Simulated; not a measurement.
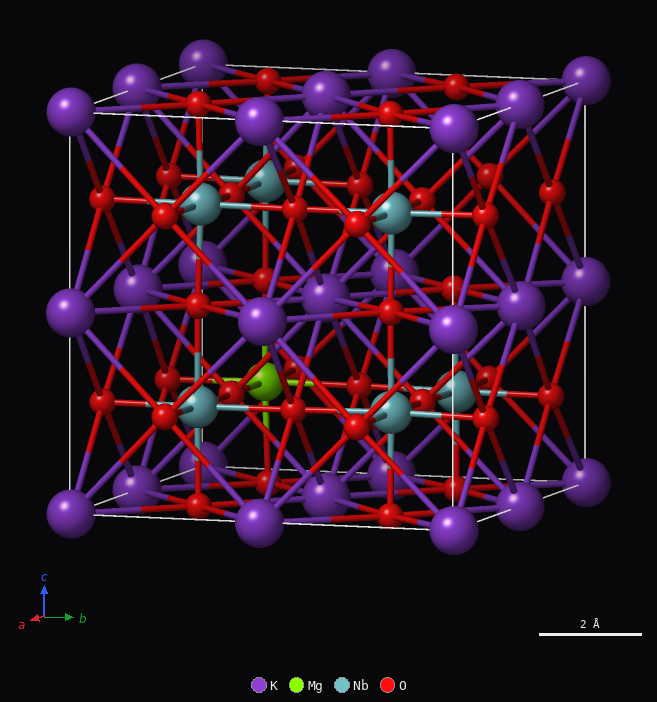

Fig. 1: The input geometry (ball-and-stick view of the cell of the calculation, seen slightly off an axis).

# K₈MgNb₆O₂₄: geometry relaxation (part 1 of 3)

System: K₈MgNb₆O₂₄ (defect cell, 39 atoms in the cell).
Method: DFT, PBEsol, PAW, plane waves.

## Output
```
Pseudopotentials: kind: paw
Functional definition: PBEsol
  exchange = pbesol_x
  correlation = pbesol_c
Crystal: 39 atoms, lattice volume = 506.826 Å³
Basis set: ecut = 420 eV, 9843 PW (Γ), exchange–correlation on 108×108×108 points (8 copies of the dense FFT grid, shifted against one another)
Bands: 191, of which v1, the nominal top of the filled ones, is band 152 counted from 1 (151 counted from 0)
Symmetry: 1 space group operations
k-points: 1
Non-local potential: K, projectors of the file, l = 0: 3, l = 1: 2, l = 2: 2
Non-local potential: Mg, projectors of the file, l = 0: 3, l = 1: 2, l = 2: 1
Non-local potential: Nb, projectors of the file, l = 0: 3, l = 1: 2, l = 2: 2, l = 3: 1
Non-local potential: O, projectors of the file, l = 0: 2, l = 1: 2, l = 2: 1
PAW form: soft (Blöchl's): semilocal exchange-correlation on the pseudo side does not see the compensation charge
PAW frozen core: K, regenerated for the run's functional, and the local potential with it (the file was generated under x = pbe(κ = 0.804, μ = 0.2195149727645171), c = pbe(β = 0.06672455060314922))
PAW frozen core: Mg, regenerated for the run's functional, and the local potential with it (the file was generated under x = pbe(κ = 0.804, μ = 0.2195149727645171), c = pbe(β = 0.06672455060314922))
PAW frozen core: Nb, regenerated for the run's functional, and the local potential with it (the file was generated under x = pbe(κ = 0.804, μ = 0.2195149727645171), c = pbe(β = 0.06672455060314922))
PAW frozen core: O, regenerated for the run's functional, and the local potential with it (the file was generated under x = pbe(κ = 0.804, μ = 0.2195149727645171), c = pbe(β = 0.06672455060314922))
PAW one-centre angular grid: K, 110 points (default); XC on 64 Gauss nodes
PAW one-centre angular grid: Mg, 110 points (default); XC on 64 Gauss nodes
PAW one-centre angular grid: Nb, 590 points (default); XC on 64 Gauss nodes
PAW one-centre angular grid: O, 110 points (default); XC on 64 Gauss nodes
Initial density: superposition of atomic densities (neutral atoms: chi_scale 0, normalization atom), corrected by the library's trained network
Initial wavefunctions: pseudopotential atomic-orbital guess
Functional: x = pbesol(κ = 0.804, μ = 0.12345679012345678), c = pbesol(β = 0.046)
SCF iter   1: F=—  HF=-54489.117981 eV  |F-HF|=—  |Δ(HF+E_count)|=         —  Δρ=3.01e-2  dr2=5.59e0  ethr=1.77e-3  ⟨swp⟩=6.0  Hψ=801  notcnv=0  defer=5
preconditioner: auto → LDOS  [metal: Δε(μ)=0.011 eV  Ē_g=12.249 eV  σ=0.010 eV  W_gap=0.26  n_scr=146 (ndim 8)  ℏωp=25.1 eV  f_vac=0.016  D(μ)=95.64/eV (n_scr^D=1742)  β→1.0]
SCF iter   2: F=—  HF=-54489.575665 eV  |F-HF|=—  |Δ(HF+E_count)|=   4.58e-1  Δρ=5.02e-2  dr2=1.39e1  ethr=1.77e-3  ⟨swp⟩=2.0  Hψ=326  notcnv=0  defer=30  recentre
SCF iter   3: F=—  HF=-54488.697242 eV  |F-HF|=—  |Δ(HF+E_count)|=   8.78e-1  Δρ=1.42e-2  dr2=1.69e0  ethr=1.77e-3  ⟨swp⟩=2.0  Hψ=238  notcnv=0  defer=30
SCF iter   4: F=—  HF=-54488.668793 eV  |F-HF|=—  |Δ(HF+E_count)|=   2.84e-2  Δρ=1.43e-2  dr2=2.02e0  ethr=5.55e-4  ⟨swp⟩=1.0  Hψ=220  notcnv=0  defer=30
SCF iter   5: F=—  HF=-54488.662134 eV  |F-HF|=—  |Δ(HF+E_count)|=   6.66e-3  Δρ=5.74e-3  dr2=1.24e-1  ethr=5.55e-4  ⟨swp⟩=1.0  Hψ=161  notcnv=0  defer=30
SCF iter   6: F=—  HF=-54488.654897 eV  |F-HF|=—  |Δ(HF+E_count)|=   7.24e-3  Δρ=3.27e-3  dr2=5.90e-2  ethr=4.08e-5  ⟨swp⟩=2.0  Hψ=238  notcnv=0  defer=30
SCF iter   7: F=—  HF=-54488.654719 eV  |F-HF|=—  |Δ(HF+E_count)|=   1.79e-4  Δρ=2.97e-3  dr2=4.48e-2  ethr=1.94e-5  ⟨swp⟩=1.0  Hψ=161  notcnv=0  defer=30
SCF iter   8: F=—  HF=-54488.653883 eV  |F-HF|=—  |Δ(HF+E_count)|=   8.35e-4  Δρ=2.54e-3  dr2=5.60e-2  ethr=1.47e-5  ⟨swp⟩=1.0  Hψ=161  notcnv=0  defer=30
SCF iter   9: F=—  HF=-54488.653265 eV  |F-HF|=—  |Δ(HF+E_count)|=   6.18e-4  Δρ=1.72e-3  dr2=1.96e-2  ethr=1.47e-5  ⟨swp⟩=1.0  Hψ=161  notcnv=0  defer=30
SCF iter  10: F=—  HF=-54488.655652 eV  |F-HF|=—  |Δ(HF+E_count)|=   2.39e-3  Δρ=1.28e-3  dr2=1.02e-2  ethr=6.43e-6  ⟨swp⟩=1.0  Hψ=191  notcnv=0  defer=30
SCF iter  11: F=—  HF=-54488.655209 eV  |F-HF|=—  |Δ(HF+E_count)|=   4.42e-4  Δρ=9.07e-4  dr2=4.77e-3  ethr=3.36e-6  ⟨swp⟩=1.0  Hψ=161  notcnv=0  defer=30
SCF iter  12: F=—  HF=-54488.655033 eV  |F-HF|=—  |Δ(HF+E_count)|=   1.76e-4  Δρ=7.01e-4  dr2=3.25e-3  ethr=1.57e-6  ⟨swp⟩=2.0  Hψ=182  notcnv=0  defer=30
SCF iter  13: F=—  HF=-54488.655034 eV  |F-HF|=—  |Δ(HF+E_count)|=   7.37e-7  Δρ=6.64e-4  dr2=3.00e-3  ethr=1.07e-6  ⟨swp⟩=2.0  Hψ=166  notcnv=0  defer=30
SCF iter  14: F=—  HF=-54488.654993 eV  |F-HF|=—  |Δ(HF+E_count)|=   4.07e-5  Δρ=4.59e-4  dr2=1.93e-3  ethr=9.86e-7  ⟨swp⟩=1.0  Hψ=161  notcnv=0  defer=30
SCF iter  15: F=—  HF=-54488.654914 eV  |F-HF|=—  |Δ(HF+E_count)|=   7.99e-5  Δρ=3.56e-4  dr2=1.03e-3  ethr=6.34e-7  ⟨swp⟩=1.0  Hψ=161  notcnv=0  defer=30
SCF iter  16: F=—  HF=-54488.654866 eV  |F-HF|=—  |Δ(HF+E_count)|=   4.78e-5  Δρ=2.41e-4  dr2=4.40e-4  ethr=3.39e-7  ⟨swp⟩=1.0  Hψ=161  notcnv=0  defer=30
SCF iter  17: F=—  HF=-54488.654872 eV  |F-HF|=—  |Δ(HF+E_count)|=   6.10e-6  Δρ=1.36e-4  dr2=1.16e-4  ethr=1.45e-7  ⟨swp⟩=1.0  Hψ=161  notcnv=0  defer=30
SCF iter  18: F=—  HF=-54488.654883 eV  |F-HF|=—  |Δ(HF+E_count)|=   1.08e-5  Δρ=1.42e-4  dr2=8.69e-5  ethr=3.81e-8  ⟨swp⟩=1.0  Hψ=161  notcnv=0  defer=30
SCF iter  19: F=—  HF=-54488.654882 eV  |F-HF|=—  |Δ(HF+E_count)|=   8.35e-7  Δρ=1.07e-4  dr2=7.40e-5  ethr=2.86e-8  ⟨swp⟩=1.0  Hψ=161  notcnv=0  defer=30
SCF iter  20: F=—  HF=-54488.654880 eV  |F-HF|=—  |Δ(HF+E_count)|=   1.29e-6  Δρ=8.07e-5  dr2=4.49e-5  ethr=2.44e-8  ⟨swp⟩=1.0  Hψ=161  notcnv=0  defer=30
relax step   1: F+E_penalty+E_count = -54488.65486076 eV  Δ(F+E_penalty+E_count) = +0.000e0 eV  max|allowed force component| = 2.171e0 eV/Å  Δτ_max = 0.0000 Å  (23 SCF iters, dr2 threshold 2.25e-5 eV, accepted)
Initial density: handed on by an earlier stage of this run
Initial wavefunctions: those handed on with the density
preconditioner: auto → LDOS  [insulator: Δε(μ)=0.093 eV  Ē_g=12.584 eV  σ=0.010 eV  W_gap=0.98  n_scr=146 (ndim 8)  ℏωp=25.1 eV  f_vac=0.013  D(μ)=3.82/eV (n_scr^D=18)  ε∞_Penn≈5.0  β→1.0]
preconditioner: auto → Resta (q_TF=auto, 2.505 Å⁻¹)  ε∞=5.0  [insulator: Δε(μ)=0.246 eV  Ē_g=12.593 eV  σ=0.010 eV  W_gap=1.00  n_scr=146 (ndim 8)  ℏωp=25.1 eV  f_vac=0.014  D(μ)=0.00/eV (n_scr^D=0)  ε∞_Penn≈5.0  β→0.5]
relax step   2: F+E_penalty+E_count = -54489.60231479 eV  Δ(F+E_penalty+E_count) = -9.475e-1 eV  max|allowed force component| = 1.027e0 eV/Å  Δτ_max = 0.1951 Å  (26 SCF iters, dr2 threshold 1.00e-4 eV, accepted)
preconditioner: auto → LDOS  [insulator: Δε(μ)=0.091 eV  Ē_g=12.495 eV  σ=0.010 eV  W_gap=0.98  n_scr=146 (ndim 8)  ℏωp=25.1 eV  f_vac=0.014  D(μ)=4.79/eV (n_scr^D=18)  ε∞_Penn≈5.0  β→1.0]
preconditioner: auto → Resta (q_TF=auto, 2.505 Å⁻¹)  ε∞=5.0  [insulator: Δε(μ)=0.127 eV  Ē_g=12.540 eV  σ=0.010 eV  W_gap=1.00  n_scr=146 (ndim 8)  ℏωp=25.1 eV  f_vac=0.014  D(μ)=0.74/eV (n_scr^D=0)  ε∞_Penn≈5.0  β→0.5]
relax step   3: F+E_penalty+E_count = -54489.66644911 eV  Δ(F+E_penalty+E_count) = -6.413e-2 eV  max|allowed force component| = 2.884e-1 eV/Å  Δτ_max = 0.1294 Å  (24 SCF iters, dr2 threshold 6.59e-5 eV, accepted)
preconditioner: auto → LDOS  [insulator: Δε(μ)=0.056 eV  Ē_g=12.540 eV  σ=0.010 eV  W_gap=0.88  n_scr=146 (ndim 8)  ℏωp=25.1 eV  f_vac=0.014  D(μ)=28.65/eV (n_scr^D=256)  ε∞_Penn≈5.0  β→1.0]
relax step   4: F+E_penalty+E_count = -54489.76818510 eV  Δ(F+E_penalty+E_count) = -1.017e-1 eV  max|allowed force component| = 2.344e-1 eV/Å  Δτ_max = 0.1044 Å  (28 SCF iters, dr2 threshold 6.56e-6 eV, accepted)
preconditioner: auto → LDOS  [metal: Δε(μ)=0.011 eV  Ē_g=12.543 eV  σ=0.010 eV  W_gap=0.25  n_scr=146 (ndim 8)  ℏωp=25.1 eV  f_vac=0.015  D(μ)=123.33/eV (n_scr^D=2516)  β→1.0]
relax step   5: F+E_penalty+E_count = -54489.73748926 eV  Δ(F+E_penalty+E_count) = +3.070e-2 eV  max|allowed force component| = 2.238e-1 eV/Å  Δτ_max = 0.1118 Å  (30 SCF iters, dr2 threshold 4.34e-6 eV, rejected (line search))
preconditioner: auto → LDOS  [metal: Δε(μ)=0.012 eV  Ē_g=12.535 eV  σ=0.010 eV  W_gap=0.30  n_scr=146 (ndim 8)  ℏωp=25.1 eV  f_vac=0.015  D(μ)=170.43/eV (n_scr^D=3958)  β→1.0]
relax step   6: F+E_penalty+E_count = -54489.78243712 eV  Δ(F+E_penalty+E_count) = -1.425e-2 eV  max|allowed force component| = 1.031e-1 eV/Å  Δτ_max = 0.0292 Å  (39 SCF iters, accepted)
preconditioner: auto → LDOS  [metal: Δε(μ)=0.017 eV  Ē_g=12.535 eV  σ=0.010 eV  W_gap=0.39  n_scr=146 (ndim 8)  ℏωp=25.1 eV  f_vac=0.015  D(μ)=120.06/eV (n_scr^D=2468)  β→1.0]
relax step   7: F+E_penalty+E_count = -54489.79947353 eV  Δ(F+E_penalty+E_count) = -1.704e-2 eV  max|allowed force component| = 1.511e-1 eV/Å  Δτ_max = 0.0433 Å  (20 SCF iters, dr2 threshold 2.06e-6 eV, accepted)
preconditioner: auto → LDOS  [insulator: Δε(μ)=0.033 eV  Ē_g=12.546 eV  σ=0.010 eV  W_gap=0.67  n_scr=146 (ndim 8)  ℏωp=25.1 eV  f_vac=0.016  D(μ)=71.76/eV (n_scr^D=1140)  ε∞_Penn≈5.0  β→1.0]
relax step   8: F+E_penalty+E_count = -54489.68568330 eV  Δ(F+E_penalty+E_count) = +1.138e-1 eV  max|allowed force component| = 6.925e-1 eV/Å  Δτ_max = 0.1468 Å  (19 SCF iters, dr2 threshold 4.42e-6 eV, rejected (line search))
preconditioner: auto → LDOS  [metal: Δε(μ)=0.018 eV  Ē_g=12.563 eV  σ=0.010 eV  W_gap=0.42  n_scr=146 (ndim 8)  ℏωp=25.1 eV  f_vac=0.015  D(μ)=94.37/eV (n_scr^D=1742)  β→1.0]
relax step   9: F+E_penalty+E_count = -54489.82036121 eV  Δ(F+E_penalty+E_count) = -2.089e-2 eV  max|allowed force component| = 1.176e-1 eV/Å  Δτ_max = 0.0716 Å  (25 SCF iters, accepted)
preconditioner: auto → LDOS  [insulator: Δε(μ)=0.034 eV  Ē_g=12.570 eV  σ=0.010 eV  W_gap=0.69  n_scr=146 (ndim 8)  ℏωp=25.1 eV  f_vac=0.016  D(μ)=66.22/eV (n_scr^D=1020)  ε∞_Penn≈5.0  β→1.0]
relax step  10: F+E_penalty+E_count = -54489.76225534 eV  Δ(F+E_penalty+E_count) = +5.811e-2 eV  max|allowed force component| = 6.132e-1 eV/Å  Δτ_max = 0.0732 Å  (17 SCF iters, dr2 threshold 8.38e-6 eV, rejected (line search))
preconditioner: auto → LDOS  [metal: Δε(μ)=0.014 eV  Ē_g=12.553 eV  σ=0.010 eV  W_gap=0.33  n_scr=146 (ndim 8)  ℏωp=25.1 eV  f_vac=0.015  D(μ)=109.45/eV (n_scr^D=2102)  β→1.0]
relax step  11: F+E_penalty+E_count = -54489.82755526 eV  Δ(F+E_penalty+E_count) = -7.194e-3 eV  max|allowed force component| = 4.058e-2 eV/Å  Δτ_max = 0.0366 Å  (25 SCF iters, accepted)
preconditioner: auto → LDOS  [metal: Δε(μ)=0.017 eV  Ē_g=12.540 eV  σ=0.010 eV  W_gap=0.40  n_scr=146 (ndim 8)  ℏωp=25.1 eV  f_vac=0.015  D(μ)=119.64/eV (n_scr^D=2372)  β→1.0]
relax step  12: F+E_penalty+E_count = -54489.82941993 eV  Δ(F+E_penalty+E_count) = -1.865e-3 eV  max|allowed force component| = 2.985e-2 eV/Å  Δτ_max = 0.0078 Å  (20 SCF iters, accepted)
preconditioner: auto → LDOS  [metal: Δε(μ)=0.016 eV  Ē_g=12.540 eV  σ=0.010 eV  W_gap=0.36  n_scr=146 (ndim 8)  ℏωp=25.1 eV  f_vac=0.015  D(μ)=121.24/eV (n_scr^D=2468)  β→1.0]
relax step  13: F+E_penalty+E_count = -54489.83214580 eV  Δ(F+E_penalty+E_count) = -2.726e-3 eV  max|allowed force component| = 5.994e-2 eV/Å  Δτ_max = 0.0268 Å  (23 SCF iters, accepted)
preconditioner: auto → LDOS  [metal: Δε(μ)=0.017 eV  Ē_g=12.540 eV  σ=0.010 eV  W_gap=0.38  n_scr=146 (ndim 8)  ℏωp=25.1 eV  f_vac=0.015  D(μ)=113.21/eV (n_scr^D=2204)  β→1.0]
relax step  14: F+E_penalty+E_count = -54489.83283213 eV  Δ(F+E_penalty+E_count) = -6.863e-4 eV  max|allowed force component| = 1.513e-1 eV/Å  Δτ_max = 0.0569 Å  (18 SCF iters, dr2 threshold 1.94e-6 eV, accepted)
preconditioner: auto → LDOS  [metal: Δε(μ)=0.020 eV  Ē_g=12.540 eV  σ=0.010 eV  W_gap=0.47  n_scr=146 (ndim 8)  ℏωp=25.1 eV  f_vac=0.016  D(μ)=96.65/eV (n_scr^D=1742)  β→1.0]
relax step  15: F+E_penalty+E_count = -54489.83638974 eV  Δ(F+E_penalty+E_count) = -3.558e-3 eV  max|allowed force component| = 4.372e-2 eV/Å  Δτ_max = 0.0134 Å  (12 SCF iters, dr2 threshold 2.29e-5 eV, accepted)
preconditioner: auto → LDOS  [insulator: Δε(μ)=0.023 eV  Ē_g=12.539 eV  σ=0.010 eV  W_gap=0.52  n_scr=146 (ndim 8)  ℏωp=25.1 eV  f_vac=0.016  D(μ)=93.06/eV (n_scr^D=1646)  ε∞_Penn≈5.0  β→1.0]
relax step  16: F+E_penalty+E_count = -54489.83892615 eV  Δ(F+E_penalty+E_count) = -2.536e-3 eV  max|allowed force component| = 5.228e-2 eV/Å  Δτ_max = 0.0296 Å  (22 SCF iters, accepted)
preconditioner: auto → LDOS  [metal: Δε(μ)=0.012 eV  Ē_g=12.545 eV  σ=0.010 eV  W_gap=0.28  n_scr=146 (ndim 8)  ℏωp=25.1 eV  f_vac=0.016  D(μ)=93.92/eV (n_scr^D=1646)  β→1.0]
relax step  17: F+E_penalty+E_count = -54489.85053274 eV  Δ(F+E_penalty+E_count) = -1.161e-2 eV  max|allowed force component| = 1.476e-1 eV/Å  Δτ_max = 0.1260 Å  (25 SCF iters, accepted)
preconditioner: auto → Resta (q_TF=auto, 2.505 Å⁻¹)  ε∞=5.0  [insulator: Δε(μ)=0.156 eV  Ē_g=12.549 eV  σ=0.010 eV  W_gap=1.00  n_scr=146 (ndim 8)  ℏωp=25.1 eV  f_vac=0.020  D(μ)=0.17/eV (n_scr^D=0)  ε∞_Penn≈5.0]
preconditioner: auto → LDOS  [insulator: Δε(μ)=0.031 eV  Ē_g=12.708 eV  σ=0.010 eV  W_gap=0.65  n_scr=146 (ndim 8)  ℏωp=25.1 eV  f_vac=0.020  D(μ)=59.18/eV (n_scr^D=846)  ε∞_Penn≈4.9  β→1.0]
relax step  18: F+E_penalty+E_count = -54489.96680259 eV  Δ(F+E_penalty+E_count) = -1.163e-1 eV  max|allowed force component| = 8.215e-1 eV/Å  Δτ_max = 0.1980 Å  (22 SCF iters, dr2 threshold 2.18e-5 eV, accepted)
preconditioner: auto → Resta (q_TF=auto, 2.505 Å⁻¹)  ε∞=5.0  [insulator: Δε(μ)=0.249 eV  Ē_g=12.581 eV  σ=0.010 eV  W_gap=1.00  n_scr=146 (ndim 8)  ℏωp=25.1 eV  f_vac=0.024  D(μ)=0.00/eV (n_scr^D=0)  ε∞_Penn≈5.0]
preconditioner: auto → LDOS  [insulator: Δε(μ)=0.056 eV  Ē_g=12.694 eV  σ=0.010 eV  W_gap=0.88  n_scr=146 (ndim 8)  ℏωp=25.1 eV  f_vac=0.024  D(μ)=22.24/eV (n_scr^D=178)  ε∞_Penn≈4.9  β→1.0]
relax step  19: F+E_penalty+E_count = -54490.85286543 eV  Δ(F+E_penalty+E_count) = -8.861e-1 eV  max|allowed force component| = 3.203e0 eV/Å  Δτ_max = 0.1981 Å  (18 SCF iters, dr2 threshold 1.00e-4 eV, accepted)
preconditioner: auto → LDOS  [insulator: Δε(μ)=0.044 eV  Ē_g=12.761 eV  σ=0.010 eV  W_gap=0.80  n_scr=146 (ndim 8)  ℏωp=25.1 eV  f_vac=0.026  D(μ)=36.15/eV (n_scr^D=388)  ε∞_Penn≈4.9  β→1.0]
```

Cost: a run of the PBEsol relaxation behind this (39 atoms in its input) needed 3.2 min of wall time on 8 threads of Intel Xeon Platinum 8259CL. Launch command: `dft run in.yaml --threads 8 --pin off --max-ram 13300MiB --runs-dir r --events-out ev --progress --plain`. The host was shared, and the program was a development build.
